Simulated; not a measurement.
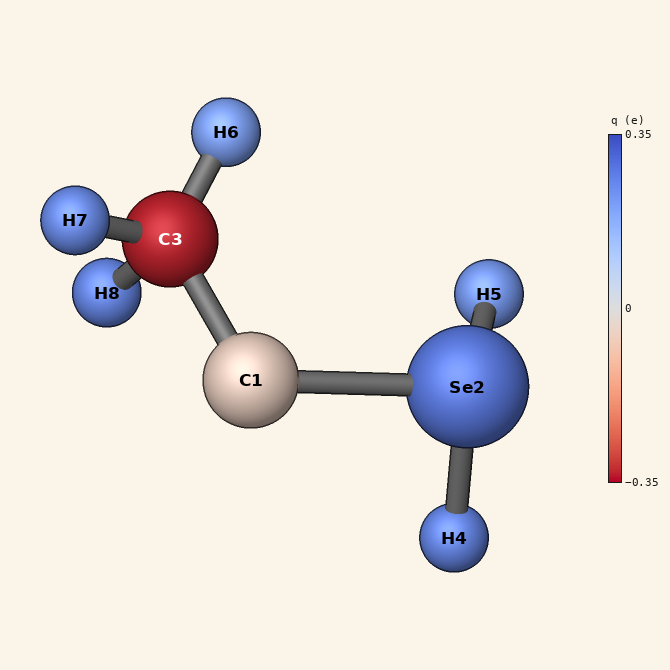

Atoms are coloured by their Mulliken charges. State: charge +1, singlet. The geometry was computed by an optimisation with PBE0-D4/def2-TZVP. No frequency run is at hand to confirm it as a minimum. Properties computed with RKS PBE0-D4/def2-TZVP.

Q: Which atom carries the highest charge (most positive or least negative)?

A: Se2 (0.27 e).

Q: And the lowest?

A: C3 (−0.33 e).

List the Mulliken charges.

```csv
atom,value (e)
C1,−0.05
Se2,0.27
C3,−0.33
H4,0.24
H5,0.21
H6,0.19
H7,0.23
H8,0.24
```

Mulliken values depend strongly on the basis set and can even reverse the polarity of a bond.

Cost: the PBE0-D4/def2-TZVP run behind this (8 atoms in its input) took 48 s of wall time on 2 threads of Arm Neoverse V2. The host was shared, so the time is rough. The program was a development build.
